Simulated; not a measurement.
Molecular dynamics of C2H10N2Si (part 1 of 3)

System: C2H10N2Si.
Method: RKS PBE-D4/STO-3G.

It belongs to a series of runs on one base structure; here: dynamics from the last frame of an earlier run. Figures and captions count atoms from 1; the log counts them from 0 in places.

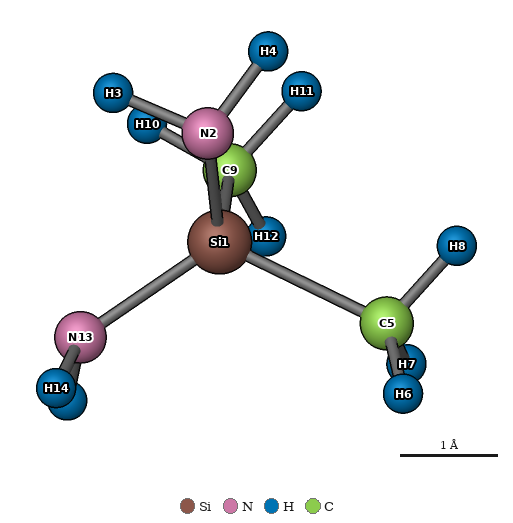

**Figure 1.** The starting structure (ball-and-stick view, seen at a tilt; atoms are numbered from 1 in the order of the input). Bond lengths as drawn: C–H 1.05 to 1.19 Å, C–Si 1.87 to 1.94 Å, H–N 1.04 to 1.09 Å and N–Si 1.75 to 1.78 Å.

Input:
```yaml
crystal:
  periodic: [false, false, false]
  atoms:
    - { symbol: Si, position_ang: [-0.126113, -0.066207, 0.038365] }
    - { symbol: "N", position_ang: [-0.06732, -0.261917, 1.806666] }
    - { symbol: H, position_ang: [-1.097403, -0.357436, 2.082682] }
    - { symbol: H, position_ang: [0.171525, 0.718482, 2.205794] }
    - { symbol: C, position_ang: [1.739899, 0.003435, -0.483854] }
    - { symbol: H, position_ang: [2.361106, -0.875676, -0.472576] }
    - { symbol: H, position_ang: [1.654645, 0.512426, -1.561059] }
    - { symbol: H, position_ang: [2.217368, 0.751652, 0.151059] }
    - { symbol: C, position_ang: [-0.835617, 1.532592, -0.629344] }
    - { symbol: H, position_ang: [-1.867622, 1.701523, -0.505659] }
    - { symbol: H, position_ang: [-0.340606, 2.28865, 0.025501] }
    - { symbol: H, position_ang: [-0.579501, 1.745908, -1.678928] }
    - { symbol: "N", position_ang: [-1.103246, -1.412647, -0.50817] }
    - { symbol: H, position_ang: [-0.876189, -2.415361, -0.256036] }
    - { symbol: H, position_ang: [-1.32572, -1.390035, -1.52729] }
basis:
  gaussian: { orbitals: STO-3G }
hamiltonian:
  xc: pbe
  dispersion: d4
md:
  timestep: 0.25
  n_steps: 150
  ensemble: nvt_nose_hoover
  temperature: 50.0
  initial_velocities: maxwell_boltzmann
  seed: 849606
  temperature_schedule:
    - { n_steps: 37, end_temperature: 50.0 }
    - { n_steps: 113, end_temperature: 10.0 }
```

Hardware: 1 thread of Intel Xeon (Sapphire Rapids), 32 GiB of memory available, shared host.

Launch command:
```bash
dft run input.yaml --threads 1 --pin off --max-ram 2048MiB --backend cpu --events-out ev --progress --plain --runs-dir out
```

What the program printed:
```
Engine: dft, x86_64-unknown-linux-gnu
Functional definition: PBE
  parameter kappa = 0.804
  parameter beta = 0.06672455060314922
  exchange = pbe_x(kappa = kappa, mu = beta*pi^2/3)
  correlation = pbe_c(beta = beta)
558 factors; integrals over basis functions are off by at most 1.4e-5 eV
mean field evaluation 1: about -12924.6077 eV, gradient 3.2e1 eV
mean field evaluation 2: about -12921.9326 eV, gradient 4.5e1 eV
mean field evaluation 4: about -12927.8148 eV, gradient 1.7e0 eV
mean field evaluation 8: about -12927.6915 eV, gradient 8.2e-2 eV
mean field evaluation 16: about -12927.6915 eV, gradient 1.0e-5 eV
mean field -12927.69148216 eV, -475.0838992653 hartree, gradient 1.0e-5 eV, S^2 0.000000; 0 other end points of the search recorded, 0 dependent functions left out
the calculation of the forces begins
reference -12927.69151107 eV, -475.0839003277 hartree; 25, 25 occupied and 14, 14 virtual orbitals, 558 factors
md step     0: t =     0.00 fs  T =    50.0 K (target 50.0 K)  F+E_penalty+E_count = -12928.00532372 eV  E_kin = 0.084019 eV  conserved = -12927.92130472 eV  (24 SCF iters)
these checks for a lower state are left out or cut short: starts, cluster_reference, orbital_swaps, neighbouring_geometries, increment
558 factors; integrals over basis functions are off by at most 1.4e-5 eV
mean field -12927.70567271 eV, -475.0844207583 hartree, gradient 9.8e-6 eV, S^2 0.000000; 0 other end points of the search recorded, 0 dependent functions left out
the calculation of the forces begins
reference -12927.70570161 eV, -475.0844218204 hartree; 25, 25 occupied and 14, 14 virtual orbitals, 558 factors
md step     1: t =     0.25 fs  T =    58.4 K (target 50.0 K)  F+E_penalty+E_count = -12928.01946517 eV  E_kin = 0.098110 eV  conserved = -12927.92135527 eV  (21 SCF iters)
[... from here on the SCF iterations and repeated set-up lines of each step are left out, up to the last step ...]
md step     2: t =     0.50 fs  T =    72.1 K (target 50.0 K)  F+E_penalty+E_count = -12928.04266208 eV  E_kin = 0.121208 eV  conserved = -12927.92145405 eV  (20 SCF iters)
md step     3: t =     0.75 fs  T =    90.3 K (target 50.0 K)  F+E_penalty+E_count = -12928.07334525 eV  E_kin = 0.151751 eV  conserved = -12927.92159264 eV  (20 SCF iters)
md step     4: t =     1.00 fs  T =   111.6 K (target 50.0 K)  F+E_penalty+E_count = -12928.10931475 eV  E_kin = 0.187551 eV  conserved = -12927.92175912 eV  (20 SCF iters)
md step     5: t =     1.25 fs  T =   134.5 K (target 50.0 K)  F+E_penalty+E_count = -12928.14793117 eV  E_kin = 0.225980 eV  conserved = -12927.92193956 eV  (19 SCF iters)
md step     6: t =     1.50 fs  T =   157.2 K (target 50.0 K)  F+E_penalty+E_count = -12928.18634000 eV  E_kin = 0.264195 eV  conserved = -12927.92211933 eV  (20 SCF iters)
md step     7: t =     1.75 fs  T =   178.2 K (target 50.0 K)  F+E_penalty+E_count = -12928.22170821 eV  E_kin = 0.299375 eV  conserved = -12927.92228430 eV  (20 SCF iters)
md step     8: t =     2.00 fs  T =   195.8 K (target 50.0 K)  F+E_penalty+E_count = -12928.25145606 eV  E_kin = 0.328951 eV  conserved = -12927.92242059 eV  (20 SCF iters)
md step     9: t =     2.25 fs  T =   208.8 K (target 50.0 K)  F+E_penalty+E_count = -12928.27347801 eV  E_kin = 0.350827 eV  conserved = -12927.92251575 eV  (20 SCF iters)
md step    10: t =     2.50 fs  T =   216.4 K (target 50.0 K)  F+E_penalty+E_count = -12928.28634394 eV  E_kin = 0.363582 eV  conserved = -12927.92255858 eV  (20 SCF iters)
md step    11: t =     2.75 fs  T =   218.2 K (target 50.0 K)  F+E_penalty+E_count = -12928.28947432 eV  E_kin = 0.366647 eV  conserved = -12927.92254015 eV  (20 SCF iters)
md step    12: t =     3.00 fs  T =   214.5 K (target 50.0 K)  F+E_penalty+E_count = -12928.28327240 eV  E_kin = 0.360430 eV  conserved = -12927.92245584 eV  (20 SCF iters)
md step    13: t =     3.25 fs  T =   206.1 K (target 50.0 K)  F+E_penalty+E_count = -12928.26918449 eV  E_kin = 0.346379 eV  conserved = -12927.92230772 eV  (20 SCF iters)
md step    14: t =     3.50 fs  T =   194.6 K (target 50.0 K)  F+E_penalty+E_count = -12928.24965197 eV  E_kin = 0.326929 eV  conserved = -12927.92210703 eV  (20 SCF iters)
md step    15: t =     3.75 fs  T =   181.7 K (target 50.0 K)  F+E_penalty+E_count = -12928.22791982 eV  E_kin = 0.305306 eV  conserved = -12927.92187533 eV  (20 SCF iters)
md step    16: t =     4.00 fs  T =   169.7 K (target 50.0 K)  F+E_penalty+E_count = -12928.20768703 eV  E_kin = 0.285180 eV  conserved = -12927.92164396 eV  (20 SCF iters)
md step    17: t =     4.25 fs  T =   160.8 K (target 50.0 K)  F+E_penalty+E_count = -12928.19261845 eV  E_kin = 0.270181 eV  conserved = -12927.92144848 eV  (20 SCF iters)
md step    18: t =     4.50 fs  T =   156.7 K (target 50.0 K)  F+E_penalty+E_count = -12928.18579257 eV  E_kin = 0.263354 eV  conserved = -12927.92132200 eV  (20 SCF iters)
md step    19: t =     4.75 fs  T =   158.7 K (target 50.0 K)  F+E_penalty+E_count = -12928.18919380 eV  E_kin = 0.266656 eV  conserved = -12927.92128685 eV  (20 SCF iters)
md step    20: t =     5.00 fs  T =   167.0 K (target 50.0 K)  F+E_penalty+E_count = -12928.20337209 eV  E_kin = 0.280626 eV  conserved = -12927.92134859 eV  (20 SCF iters)
md step    21: t =     5.25 fs  T =   181.1 K (target 50.0 K)  F+E_penalty+E_count = -12928.22735821 eV  E_kin = 0.304301 eV  conserved = -12927.92149475 eV  (20 SCF iters)
md step    22: t =     5.50 fs  T =   199.6 K (target 50.0 K)  F+E_penalty+E_count = -12928.25885428 eV  E_kin = 0.335403 eV  conserved = -12927.92169826 eV  (20 SCF iters)
md step    23: t =     5.75 fs  T =   220.6 K (target 50.0 K)  F+E_penalty+E_count = -12928.29464443 eV  E_kin = 0.370742 eV  conserved = -12927.92192496 eV  (24 SCF iters)
md step    24: t =     6.00 fs  T =   242.0 K (target 50.0 K)  F+E_penalty+E_count = -12928.33111628 eV  E_kin = 0.406733 eV  conserved = -12927.92214230 eV  (20 SCF iters)
md step    25: t =     6.25 fs  T =   261.8 K (target 50.0 K)  F+E_penalty+E_count = -12928.36477126 eV  E_kin = 0.439898 eV  conserved = -12927.92232509 eV  (20 SCF iters)
md step    26: t =     6.50 fs  T =   278.1 K (target 50.0 K)  F+E_penalty+E_count = -12928.39263183 eV  E_kin = 0.467274 eV  conserved = -12927.92245712 eV  (20 SCF iters)
md step    27: t =     6.75 fs  T =   289.6 K (target 50.0 K)  F+E_penalty+E_count = -12928.41250340 eV  E_kin = 0.486673 eV  conserved = -12927.92253168 eV  (20 SCF iters)
md step    28: t =     7.00 fs  T =   295.6 K (target 50.0 K)  F+E_penalty+E_count = -12928.42309069 eV  E_kin = 0.496801 eV  conserved = -12927.92255002 eV  (20 SCF iters)
md step    29: t =     7.25 fs  T =   295.9 K (target 50.0 K)  F+E_penalty+E_count = -12928.42399715 eV  E_kin = 0.497265 eV  conserved = -12927.92251780 eV  (20 SCF iters)
md step    30: t =     7.50 fs  T =   290.7 K (target 50.0 K)  F+E_penalty+E_count = -12928.41564983 eV  E_kin = 0.488492 eV  conserved = -12927.92244228 eV  (20 SCF iters)
md step    31: t =     7.75 fs  T =   280.7 K (target 50.0 K)  F+E_penalty+E_count = -12928.39918519 eV  E_kin = 0.471620 eV  conserved = -12927.92233194 eV  (20 SCF iters)
md step    32: t =     8.00 fs  T =   266.8 K (target 50.0 K)  F+E_penalty+E_count = -12928.37631537 eV  E_kin = 0.448364 eV  conserved = -12927.92219592 eV  (20 SCF iters)
md step    33: t =     8.25 fs  T =   250.5 K (target 50.0 K)  F+E_penalty+E_count = -12928.34918378 eV  E_kin = 0.420869 eV  conserved = -12927.92204333 eV  (20 SCF iters)
md step    34: t =     8.50 fs  T =   233.0 K (target 50.0 K)  F+E_penalty+E_count = -12928.32021191 eV  E_kin = 0.391552 eV  conserved = -12927.92188464 eV  (20 SCF iters)
md step    35: t =     8.75 fs  T =   216.0 K (target 50.0 K)  F+E_penalty+E_count = -12928.29192861 eV  E_kin = 0.362938 eV  conserved = -12927.92173067 eV  (20 SCF iters)
md step    36: t =     9.00 fs  T =   200.8 K (target 50.0 K)  F+E_penalty+E_count = -12928.26678551 eV  E_kin = 0.337467 eV  conserved = -12927.92159350 eV  (20 SCF iters)
md step    37: t =     9.25 fs  T =   188.8 K (target 50.0 K)  F+E_penalty+E_count = -12928.24696059 eV  E_kin = 0.317304 eV  conserved = -12927.92148548 eV  (20 SCF iters)
md step    38: t =     9.50 fs  T =   181.0 K (target 49.8 K)  F+E_penalty+E_count = -12928.23416608 eV  E_kin = 0.304142 eV  conserved = -12927.92141728 eV  (20 SCF iters)
md step    39: t =     9.75 fs  T =   178.0 K (target 49.5 K)  F+E_penalty+E_count = -12928.22948318 eV  E_kin = 0.299048 eV  conserved = -12927.92139589 eV  (20 SCF iters)
md step    40: t =    10.00 fs  T =   179.9 K (target 49.1 K)  F+E_penalty+E_count = -12928.23324919 eV  E_kin = 0.302345 eV  conserved = -12927.92142441 eV  (19 SCF iters)
md step    41: t =    10.25 fs  T =   186.6 K (target 48.8 K)  F+E_penalty+E_count = -12928.24501285 eV  E_kin = 0.313571 eV  conserved = -12927.92150065 eV  (20 SCF iters)
md step    42: t =    10.50 fs  T =   197.3 K (target 48.4 K)  F+E_penalty+E_count = -12928.26356945 eV  E_kin = 0.331515 eV  conserved = -12927.92161788 eV  (20 SCF iters)
md step    43: t =    10.75 fs  T =   210.9 K (target 48.1 K)  F+E_penalty+E_count = -12928.28706933 eV  E_kin = 0.354327 eV  conserved = -12927.92176578 eV  (20 SCF iters)
md step    44: t =    11.00 fs  T =   225.9 K (target 47.7 K)  F+E_penalty+E_count = -12928.31318372 eV  E_kin = 0.379681 eV  conserved = -12927.92193193 eV  (20 SCF iters)
md step    45: t =    11.25 fs  T =   241.0 K (target 47.3 K)  F+E_penalty+E_count = -12928.33930428 eV  E_kin = 0.404979 eV  conserved = -12927.92210239 eV  (20 SCF iters)
md step    46: t =    11.50 fs  T =   254.4 K (target 47.0 K)  F+E_penalty+E_count = -12928.36275895 eV  E_kin = 0.427556 eV  conserved = -12927.92226622 eV  (20 SCF iters)
md step    47: t =    11.75 fs  T =   264.8 K (target 46.6 K)  F+E_penalty+E_count = -12928.38101528 eV  E_kin = 0.444895 eV  conserved = -12927.92241107 eV  (20 SCF iters)
md step    48: t =    12.00 fs  T =   270.7 K (target 46.3 K)  F+E_penalty+E_count = -12928.39187798 eV  E_kin = 0.454821 eV  conserved = -12927.92252491 eV  (23 SCF iters)
md step    49: t =    12.25 fs  T =   271.2 K (target 45.9 K)  F+E_penalty+E_count = -12928.39367323 eV  E_kin = 0.455684 eV  conserved = -12927.92259745 eV  (20 SCF iters)
md step    50: t =    12.50 fs  T =   265.7 K (target 45.6 K)  F+E_penalty+E_count = -12928.38541802 eV  E_kin = 0.446528 eV  conserved = -12927.92261859 eV  (20 SCF iters)
md step    51: t =    12.75 fs  T =   254.3 K (target 45.2 K)  F+E_penalty+E_count = -12928.36697595 eV  E_kin = 0.427247 eV  conserved = -12927.92257969 eV  (20 SCF iters)
md step    52: t =    13.00 fs  T =   237.3 K (target 44.9 K)  F+E_penalty+E_count = -12928.33918205 eV  E_kin = 0.398704 eV  conserved = -12927.92247566 eV  (19 SCF iters)
md step    53: t =    13.25 fs  T =   215.9 K (target 44.5 K)  F+E_penalty+E_count = -12928.30390541 eV  E_kin = 0.362788 eV  conserved = -12927.92230778 eV  (20 SCF iters)
md step    54: t =    13.50 fs  T =   191.8 K (target 44.2 K)  F+E_penalty+E_count = -12928.26400669 eV  E_kin = 0.322368 eV  conserved = -12927.92208696 eV  (20 SCF iters)
md step    55: t =    13.75 fs  T =   167.3 K (target 43.8 K)  F+E_penalty+E_count = -12928.22314504 eV  E_kin = 0.281091 eV  conserved = -12927.92183540 eV  (19 SCF iters)
md step    56: t =    14.00 fs  T =   144.6 K (target 43.5 K)  F+E_penalty+E_count = -12928.18541072 eV  E_kin = 0.243018 eV  conserved = -12927.92158638 eV  (19 SCF iters)
md step    57: t =    14.25 fs  T =   126.2 K (target 43.1 K)  F+E_penalty+E_count = -12928.15479959 eV  E_kin = 0.212097 eV  conserved = -12927.92137929 eV  (20 SCF iters)
md step    58: t =    14.50 fs  T =   114.0 K (target 42.7 K)  F+E_penalty+E_count = -12928.13460539 eV  E_kin = 0.191569 eV  conserved = -12927.92125057 eV  (19 SCF iters)
md step    59: t =    14.75 fs  T =   109.2 K (target 42.4 K)  F+E_penalty+E_count = -12928.12685902 eV  E_kin = 0.183414 eV  conserved = -12927.92122501 eV  (20 SCF iters)
md step    60: t =    15.00 fs  T =   111.9 K (target 42.0 K)  F+E_penalty+E_count = -12928.13195472 eV  E_kin = 0.187993 eV  conserved = -12927.92130792 eV  (20 SCF iters)
md step    61: t =    15.25 fs  T =   121.4 K (target 41.7 K)  F+E_penalty+E_count = -12928.14857206 eV  E_kin = 0.203973 eV  conserved = -12927.92148379 eV  (20 SCF iters)
md step    62: t =    15.50 fs  T =   136.0 K (target 41.3 K)  F+E_penalty+E_count = -12928.17391792 eV  E_kin = 0.228569 eV  conserved = -12927.92172006 eV  (20 SCF iters)
md step    63: t =    15.75 fs  T =   153.6 K (target 41.0 K)  F+E_penalty+E_count = -12928.20422517 eV  E_kin = 0.258034 eV  conserved = -12927.92197748 eV  (20 SCF iters)
md step    64: t =    16.00 fs  T =   171.6 K (target 40.6 K)  F+E_penalty+E_count = -12928.23537147 eV  E_kin = 0.288274 eV  conserved = -12927.92221787 eV  (20 SCF iters)
md step    65: t =    16.25 fs  T =   187.7 K (target 40.3 K)  F+E_penalty+E_count = -12928.26347835 eV  E_kin = 0.315440 eV  conserved = -12927.92241092 eV  (20 SCF iters)
md step    66: t =    16.50 fs  T =   200.2 K (target 39.9 K)  F+E_penalty+E_count = -12928.28538205 eV  E_kin = 0.336394 eV  conserved = -12927.92253984 eV  (20 SCF iters)
md step    67: t =    16.75 fs  T =   207.7 K (target 39.6 K)  F+E_penalty+E_count = -12928.29891712 eV  E_kin = 0.348991 eV  conserved = -12927.92259906 eV  (20 SCF iters)
md step    68: t =    17.00 fs  T =   209.6 K (target 39.2 K)  F+E_penalty+E_count = -12928.30302208 eV  E_kin = 0.352185 eV  conserved = -12927.92259173 eV  (20 SCF iters)
md step    69: t =    17.25 fs  T =   205.9 K (target 38.8 K)  F+E_penalty+E_count = -12928.29770283 eV  E_kin = 0.346000 eV  conserved = -12927.92252646 eV  (20 SCF iters)
md step    70: t =    17.50 fs  T =   197.2 K (target 38.5 K)  F+E_penalty+E_count = -12928.28390352 eV  E_kin = 0.331390 eV  conserved = -12927.92241557 eV  (20 SCF iters)
md step    71: t =    17.75 fs  T =   184.5 K (target 38.1 K)  F+E_penalty+E_count = -12928.26332351 eV  E_kin = 0.310067 eV  conserved = -12927.92227127 eV  (20 SCF iters)
md step    72: t =    18.00 fs  T =   169.2 K (target 37.8 K)  F+E_penalty+E_count = -12928.23821617 eV  E_kin = 0.284288 eV  conserved = -12927.92210695 eV  (24 SCF iters)
md step    73: t =    18.25 fs  T =   152.7 K (target 37.4 K)  F+E_penalty+E_count = -12928.21117612 eV  E_kin = 0.256649 eV  conserved = -12927.92193533 eV  (20 SCF iters)
md step    74: t =    18.50 fs  T =   136.8 K (target 37.1 K)  F+E_penalty+E_count = -12928.18492657 eV  E_kin = 0.229863 eV  conserved = -12927.92176941 eV  (19 SCF iters)
md step    75: t =    18.75 fs  T =   122.9 K (target 36.7 K)  F+E_penalty+E_count = -12928.16210534 eV  E_kin = 0.206553 eV  conserved = -12927.92162167 eV  (20 SCF iters)
md step    76: t =    19.00 fs  T =   112.5 K (target 36.4 K)  F+E_penalty+E_count = -12928.14505831 eV  E_kin = 0.189041 eV  conserved = -12927.92150471 eV  (20 SCF iters)
md step    77: t =    19.25 fs  T =   106.6 K (target 36.0 K)  F+E_penalty+E_count = -12928.13564572 eV  E_kin = 0.179160 eV  conserved = -12927.92142769 eV  (20 SCF iters)
md step    78: t =    19.50 fs  T =   106.0 K (target 35.7 K)  F+E_penalty+E_count = -12928.13508658 eV  E_kin = 0.178098 eV  conserved = -12927.92139768 eV  (20 SCF iters)
md step    79: t =    19.75 fs  T =   110.9 K (target 35.3 K)  F+E_penalty+E_count = -12928.14385053 eV  E_kin = 0.186294 eV  conserved = -12927.92141765 eV  (20 SCF iters)
md step    80: t =    20.00 fs  T =   121.0 K (target 35.0 K)  F+E_penalty+E_count = -12928.16161585 eV  E_kin = 0.203403 eV  conserved = -12927.92148524 eV  (20 SCF iters)
md step    81: t =    20.25 fs  T =   135.9 K (target 34.6 K)  F+E_penalty+E_count = -12928.18730269 eV  E_kin = 0.228322 eV  conserved = -12927.92159451 eV  (20 SCF iters)
md step    82: t =    20.50 fs  T =   154.3 K (target 34.2 K)  F+E_penalty+E_count = -12928.21917265 eV  E_kin = 0.259299 eV  conserved = -12927.92173584 eV  (20 SCF iters)
md step    83: t =    20.75 fs  T =   175.0 K (target 33.9 K)  F+E_penalty+E_count = -12928.25498479 eV  E_kin = 0.294087 eV  conserved = -12927.92189745 eV  (20 SCF iters)
md step    84: t =    21.00 fs  T =   196.5 K (target 33.5 K)  F+E_penalty+E_count = -12928.29218639 eV  E_kin = 0.330131 eV  conserved = -12927.92206711 eV  (20 SCF iters)
```

The PBE-D4/STO-3G dynamics run behind this (15 atoms in its input) took 6.9 min of wall time on one thread of Intel Xeon Platinum 8488C (Sapphire Rapids). The machine was shared, so the time is rough. The program was a development build.
